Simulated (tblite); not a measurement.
**Geometry relaxation of C7H8O2Si**

C7H8O2Si, SMILES C=CC(=O)C1=CC(=O)[SiH2]C1, computed with GFN2-xTB geometry optimisation, gas phase (tblite 0.8.0).

It belongs to a series of runs on one base structure; here: CH2 replaced by C=O.

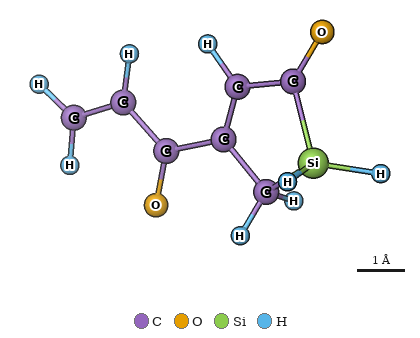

*The starting structure (ball-and-stick view, seen at a tilt).*

### Input file
```
{"job": {"kind": "relax", "xc": "GFN2-xTB", "basis": "xTB"}, "charge": 0, "multiplicity": 1}
C      3.541300    -0.102500    -0.119000
C      2.256100     0.037400     0.264400
C      1.253100    -0.228900    -0.709800
O      1.592800    -0.545100    -1.869000
C     -0.219700    -0.113200    -0.393000
C     -0.663300     0.215300     0.738700
C     -2.082800     0.295800     0.920500
O     -2.731200     0.321600     2.013900
Si    -2.774000     0.346800    -0.801900
C     -1.214000    -0.390300    -1.451400
H      4.363300     0.070200     0.546600
H      3.722600    -0.391000    -1.133500
H      2.023900     0.323300     1.301900
H      0.021000     0.446500     1.608500
H     -2.990500     1.719100    -1.278400
H     -3.954200    -0.517000    -0.910700
H     -0.906100     0.028100    -2.433900
H     -1.247200    -1.509500    -1.570300
```

The first line tells a small driver script what to run in tblite; the rest is the geometry in Å.

Run on 1 CPU thread, shared host.

Launch command:
```bash
OMP_NUM_THREADS=1 python <driver script> task.json out
```

### The program's output
```
step      E/eV     max force
  0    -783.77163    7.087
  1    -783.97525    5.201
  2    -784.37193    1.577
  3    -784.39911    1.912
  4    -784.43240    0.318
  5    -784.44772    0.339
  6    -784.47564    0.540
  7    -784.48325    0.372
  8    -784.49005    0.176
  9    -784.49655    0.299
 10    -784.50279    0.341
 11    -784.50613    0.204
 12    -784.50865    0.147
 13    -784.51116    0.231
 14    -784.51367    0.207
 15    -784.51504    0.090
 16    -784.51613    0.079
 17    -784.51731    0.165
 18    -784.51848    0.162
 19    -784.51924    0.073
 20    -784.51966    0.046
 21    -784.51997    0.075
 22    -784.52032    0.089
 23    -784.52073    0.063
 24    -784.52118    0.048
 25    -784.52161    0.067
 26    -784.52200    0.067
 27    -784.52237    0.055
 28    -784.52278    0.050
 29    -784.52328    0.068
 30    -784.52383    0.088
 31    -784.52430    0.064
 32    -784.52466    0.050
 33    -784.52497    0.041
 34    -784.52524    0.064
 35    -784.52549    0.056
 36    -784.52571    0.037
 37    -784.52594    0.046
 38    -784.52619    0.057
 39    -784.52643    0.055
 40    -784.52660    0.034
 41    -784.52674    0.033
 42    -784.52689    0.041
 43    -784.52706    0.050
 44    -784.52722    0.035
 45    -784.52737    0.033
 46    -784.52754    0.043
 47    -784.52777    0.056
 48    -784.52812    0.068
 49    -784.52854    0.054
 50    -784.52898    0.044
 51    -784.52940    0.068
 52    -784.52983    0.069
 53    -784.53025    0.057
 54    -784.53059    0.042
 55    -784.53085    0.040
 56    -784.53110    0.045
 57    -784.53143    0.045
 58    -784.53188    0.052
 59    -784.53243    0.055
 60    -784.53299    0.137
 61    -784.53351    0.097
 62    -784.53426    0.085
 63    -784.53541    0.071
 64    -784.53625    0.100
 65    -784.53770    0.114
 66    -784.53840    0.085
 67    -784.53898    0.065
 68    -784.53923    0.072
 69    -784.53965    0.043
 70    -784.54000    0.063
 71    -784.54032    0.082
 72    -784.54073    0.071
 73    -784.54102    0.044
 74    -784.54125    0.031
 75    -784.54144    0.030
 76    -784.54168    0.042
 77    -784.54207    0.065
 78    -784.54258    0.067
 79    -784.54258    0.200
 80    -784.54335    0.071
 81    -784.54375    0.030
 82    -784.54402    0.030
 83    -784.54440    0.037
 84    -784.54459    0.037
 85    -784.54495    0.028
 86    -784.54523    0.035
 87    -784.54545    0.057
 88    -784.54576    0.051
 89    -784.54621    0.059
 90    -784.54669    0.062
 91    -784.54719    0.044
 92    -784.54754    0.055
 93    -784.54786    0.052
 94    -784.54829    0.056
 95    -784.54882    0.054
 96    -784.54930    0.050
 97    -784.54972    0.060
 98    -784.55012    0.053
 99    -784.55057    0.054
100    -784.55101    0.042
101    -784.55143    0.037
102    -784.55177    0.045
103    -784.55222    0.058
104    -784.55284    0.056
105    -784.55357    0.060
106    -784.55422    0.055
107    -784.55473    0.084
108    -784.55511    0.052
109    -784.55543    0.064
110    -784.55579    0.055
111    -784.55630    0.064
112    -784.55720    0.102
113    -784.55811    0.108
114    -784.55926    0.114
115    -784.56055    0.097
116    -784.56176    0.098
117    -784.56293    0.102
118    -784.56417    0.089
119    -784.56516    0.123
120    -784.56584    0.094
121    -784.56664    0.084
122    -784.56712    0.076
123    -784.56755    0.055
124    -784.56801    0.069
125    -784.56891    0.092
126    -784.56956    0.078
127    -784.56992    0.053
128    -784.57014    0.049
129    -784.57032    0.034
130    -784.57044    0.020
131    -784.57050    0.026
132    -784.57055    0.016
133    -784.57058    0.015
134    -784.57060    0.015
135    -784.57062    0.013
136    -784.57064    0.007
```

### Trajectory as extended XYZ (Å, eV, eV/Å), 6 of the 137 frames kept, from step=0 to step=136
```
18
Properties=species:S:1:pos:R:3:forces:R:3 step=0 energy=-783.77163
C     3.5413   -0.1025   -0.1190   -0.9040   0.2200   0.5970
C     2.2561    0.0374    0.2644    1.7810   0.2450   1.4110
C     1.2531   -0.2289   -0.7098   -0.9660  -0.6340  -2.9350
O     1.5928   -0.5451   -1.8690   -0.8030   0.3720   1.4640
C    -0.2197   -0.1132   -0.3930    2.9710  -1.1770  -4.6650
C    -0.6633    0.2153    0.7387   -0.0590   1.7130   6.8770
C    -2.0828    0.2958    0.9205   -2.4440   0.4400   3.7980
O    -2.7312    0.3216    2.0139    2.1140  -0.0990  -2.8110
Si   -2.7740    0.3468   -0.8019   -2.1620   0.2740  -0.7250
C    -1.2140   -0.3903   -1.4514    0.9370  -1.2890  -1.7380
H     4.3633    0.0702    0.5466    0.1190   0.0080   0.0210
H     3.7226   -0.3910   -1.1335    0.2400  -0.0710  -0.2030
H     2.0239    0.3233    1.3019    0.0010  -0.1680  -0.7070
H     0.0210    0.4465    1.6085   -0.9490  -0.3220  -0.7740
H    -2.9905    1.7191   -1.2784    0.0380  -0.1150   0.0590
H    -3.9542   -0.5170   -0.9107    0.0660   0.1140  -0.0680
H    -0.9061    0.0281   -2.4339    0.1050  -0.4410   0.5320
H    -1.2472   -1.5095   -1.5703   -0.0840   0.9310  -0.1320
18
Properties=species:S:1:pos:R:3:forces:R:3 step=27 energy=-784.52237
C     3.5764   -0.0982   -0.1024   -0.0050  -0.0060   0.0030
C     2.2909    0.0177    0.2122    0.0050  -0.0020   0.0120
C     1.2393   -0.2420   -0.7939    0.0100   0.0050  -0.0210
O     1.5122   -0.5429   -1.9408    0.0500  -0.0130  -0.0200
C    -0.1875   -0.1146   -0.3847    0.0060  -0.0210  -0.0330
C    -0.6445    0.2099    0.8364   -0.0030  -0.0160   0.0360
C    -2.1045    0.3460    0.9761   -0.0070  -0.0220  -0.0160
O    -2.6812    0.4323    2.0389    0.0260   0.0300   0.0010
Si   -2.8387    0.3222   -0.8091   -0.0410   0.0080   0.0080
C    -1.1956   -0.3894   -1.4611   -0.0360   0.0220  -0.0050
H     4.3646    0.0852    0.6076   -0.0080   0.0050   0.0080
H     3.8706   -0.3871   -1.0989   -0.0250  -0.0030  -0.0120
H     1.9857    0.3050    1.2047   -0.0130   0.0050   0.0160
H    -0.0288    0.3780    1.7058   -0.0060   0.0060   0.0050
H    -3.0669    1.6896   -1.2766   -0.0060  -0.0170  -0.0020
H    -3.9989   -0.5461   -0.9744    0.0130  -0.0010   0.0190
H    -0.8427    0.0114   -2.4105    0.0310   0.0100   0.0000
H    -1.2591   -1.4705   -1.6057    0.0100   0.0100   0.0010
18
Properties=species:S:1:pos:R:3:forces:R:3 step=54 energy=-784.53059
C     3.5720   -0.1097   -0.0835    0.0030   0.0000   0.0000
C     2.2831   -0.0011    0.2193    0.0110  -0.0090  -0.0070
C     1.2422   -0.2841   -0.7935    0.0160   0.0090   0.0050
O     1.5248   -0.6186   -1.9285    0.0280  -0.0150   0.0170
C    -0.1859   -0.1236   -0.3990    0.0090   0.0080   0.0170
C    -0.6354    0.1830    0.8292   -0.0170   0.0140   0.0190
C    -2.0854    0.3902    0.9717   -0.0300   0.0110  -0.0060
O    -2.6374    0.5878    2.0335    0.0150  -0.0030  -0.0200
Si   -2.8555    0.2875   -0.7948   -0.0170   0.0110   0.0090
C    -1.1923   -0.3284   -1.4931    0.0010   0.0040   0.0100
H     4.3502    0.0931    0.6328   -0.0010  -0.0020  -0.0140
H     3.8770   -0.4086   -1.0742   -0.0200  -0.0030   0.0090
H     1.9710    0.3021    1.2060   -0.0150  -0.0080  -0.0320
H    -0.0208    0.3076    1.7064    0.0140   0.0010  -0.0020
H    -3.1948    1.6105   -1.3179   -0.0180  -0.0140   0.0310
H    -3.9631   -0.6614   -0.8509    0.0280  -0.0020  -0.0310
H    -0.8466    0.1716   -2.3984   -0.0050  -0.0030  -0.0030
H    -1.2119   -1.3917   -1.7414    0.0000   0.0010  -0.0040
18
Properties=species:S:1:pos:R:3:forces:R:3 step=82 energy=-784.54402
C     3.5663   -0.1762   -0.0856    0.0050   0.0020  -0.0020
C     2.2814   -0.0513    0.2249    0.0050  -0.0090   0.0090
C     1.2263   -0.4359   -0.7369    0.0060   0.0080   0.0150
O     1.4810   -1.0204   -1.7718   -0.0020  -0.0080  -0.0220
C    -0.1800   -0.0708   -0.4027    0.0060   0.0190   0.0050
C    -0.6343    0.2381    0.8226    0.0020  -0.0010  -0.0010
C    -2.0772    0.5015    0.9482   -0.0120  -0.0050   0.0240
O    -2.6097    0.8593    1.9776    0.0200  -0.0060  -0.0120
Si   -2.8781    0.1675   -0.7736   -0.0140   0.0140   0.0040
C    -1.1545   -0.0999   -1.5432   -0.0020  -0.0050   0.0050
H     4.3530    0.0934    0.5980    0.0060   0.0140  -0.0030
H     3.8609   -0.5549   -1.0513   -0.0200  -0.0220  -0.0020
H     1.9740    0.3419    1.1803    0.0070   0.0260  -0.0030
H    -0.0265    0.2855    1.7124   -0.0180  -0.0180   0.0150
H    -3.5917    1.3335   -1.2854    0.0060  -0.0060  -0.0140
H    -3.6936   -1.0448   -0.7481    0.0110   0.0100  -0.0130
H    -0.8772    0.6780   -2.2576   -0.0110   0.0140   0.0030
H    -1.0289   -1.0382   -2.0841    0.0050  -0.0260  -0.0090
18
Properties=species:S:1:pos:R:3:forces:R:3 step=109 energy=-784.55543
C     3.5652   -0.2132   -0.1140    0.0060  -0.0140   0.0340
C     2.2963    0.0418    0.1835   -0.0080  -0.0010  -0.0090
C     1.2154   -0.4720   -0.6857   -0.0100   0.0110   0.0090
O     1.4443   -1.1934   -1.6361   -0.0030  -0.0450  -0.0460
C    -0.1819   -0.0625   -0.3721   -0.0100   0.0040   0.0050
C    -0.6613    0.1835    0.8574    0.0090   0.0040  -0.0280
C    -2.1014    0.4742    0.9542   -0.0120  -0.0230   0.0270
O    -2.6524    0.8308    1.9736    0.0130   0.0050   0.0200
Si   -2.8710    0.1609   -0.7861    0.0080   0.0070  -0.0100
C    -1.1253   -0.0066   -1.5369   -0.0030   0.0410  -0.0010
H     4.3879    0.1324    0.4874   -0.0030   0.0380   0.0040
H     3.8036   -0.7977   -0.9881    0.0050  -0.0220  -0.0060
H     2.0211    0.6390    1.0377   -0.0400   0.0160   0.0180
H    -0.0780    0.1515    1.7642    0.0410   0.0070   0.0010
H    -3.6567    1.2819   -1.2929    0.0310  -0.0040   0.0040
H    -3.6004   -1.1047   -0.7964   -0.0120  -0.0050  -0.0120
H    -0.8536    0.8444   -2.1647   -0.0140   0.0360  -0.0010
H    -0.9605   -0.8841   -2.1614    0.0020  -0.0550  -0.0090
18
Properties=species:S:1:pos:R:3:forces:R:3 step=136 energy=-784.57064
C     3.5482   -0.1771   -0.0435    0.0020   0.0000   0.0010
C     2.2720    0.1657    0.0856   -0.0010   0.0010  -0.0050
C     1.2234   -0.4884   -0.7282   -0.0030  -0.0040   0.0020
O     1.4753   -1.2852   -1.6088    0.0010  -0.0020  -0.0050
C    -0.1821   -0.1126   -0.4102   -0.0010   0.0020  -0.0020
C    -0.6284    0.0865    0.8389   -0.0010  -0.0050   0.0000
C    -2.0674    0.3510    0.9918    0.0020   0.0050   0.0000
O    -2.6017    0.5891    2.0538   -0.0040  -0.0020   0.0060
Si   -2.8638    0.2425   -0.7635    0.0030   0.0020   0.0010
C    -1.1509   -0.0510   -1.5521   -0.0010   0.0030  -0.0010
H     4.3336    0.2858    0.5291    0.0020   0.0000   0.0010
H     3.8320   -0.9498   -0.7405   -0.0040   0.0020   0.0010
H     1.9540    0.9386    0.7690   -0.0020   0.0010   0.0010
H    -0.0056    0.0337    1.7194   -0.0020   0.0000   0.0000
H    -3.4810    1.5020   -1.1700    0.0010   0.0000  -0.0030
H    -3.7608   -0.9027   -0.8857    0.0060  -0.0030   0.0010
H    -0.8475    0.7495   -2.2302    0.0040   0.0000  -0.0020
H    -1.0581   -0.9712   -2.1314   -0.0020  -0.0010   0.0030
```

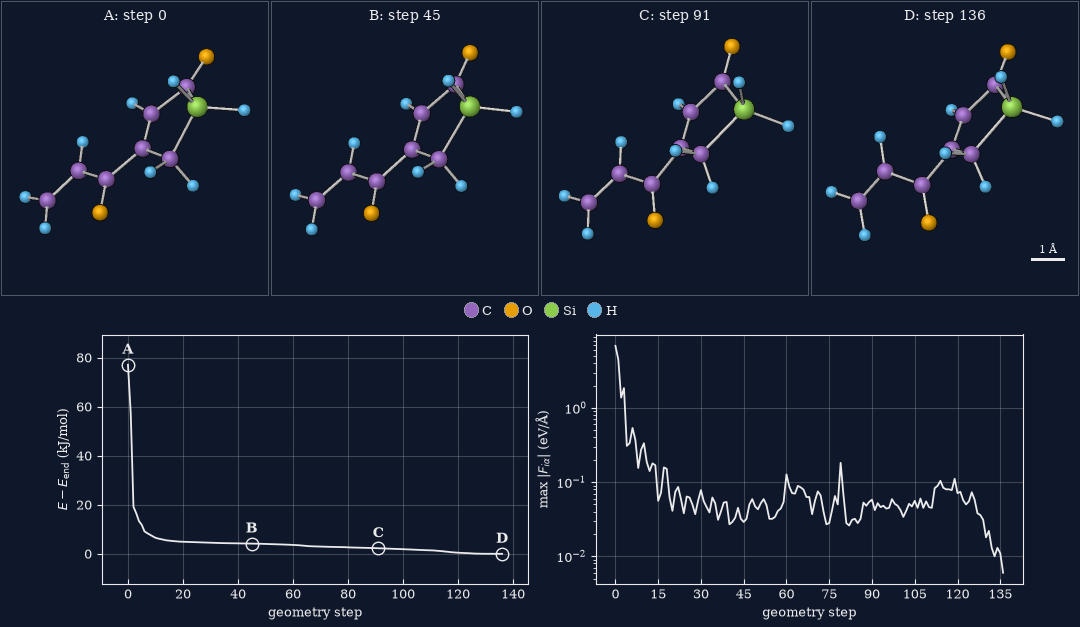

*Frames of the relaxation (ball-and-stick view, seen at a tilt) above the curves, on which the letters mark them (steps are counted from 0).*

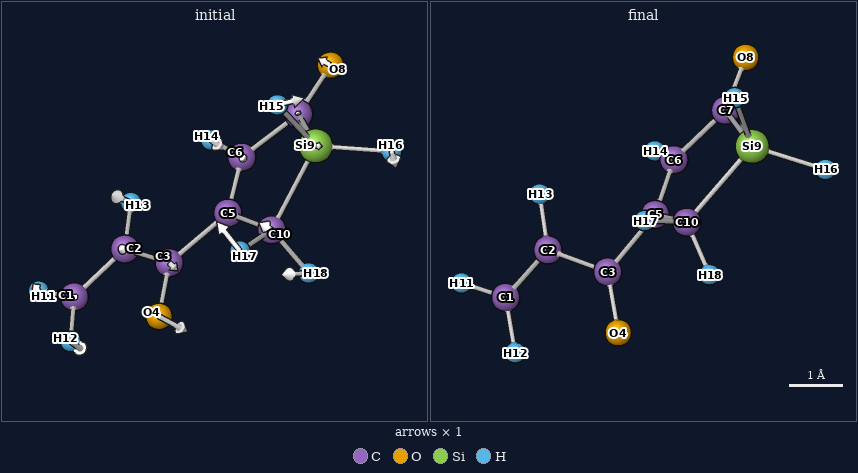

*Before (left) and after (right) the relaxation, at one scale (ball-and-stick view, seen at a tilt). The white arrows give the displacements, at true length.*

H13 moves most after the best rigid fit: 0.82 Å. Largest moves by element: H 0.82 Å, O 0.80 Å, C 0.35 Å, Si 0.15 Å. Distances before and after: C5–C6 1.259 → 1.341 Å, C7–Si9 1.857 → 1.931 Å, Si9–C10 1.844 → 1.908 Å, C7–O8 1.271 → 1.212 Å. Among the angles that change: C3–C2–H13 123.0° → 117.1°, C2–C3–C5 121.9° → 116.1°, C6–C7–O8 128.0° → 123.9°. Over 136 geometry steps the energy falls by 77.1 kJ/mol. Largest force component: 6.9 eV/Å at the start, 0.006 eV/Å at the end. (Atoms are counted from 1 in the order of the input.)

### Results in brief

| quantity | value |
| --- | --- |
| outcome | converged |
| total energy | −784.5706 eV |
| wall time | 1.9 s |
| peak memory | 0.18 GiB |

Hardware: one thread of Intel Xeon at 2.7 GHz. The machine was shared with other jobs.
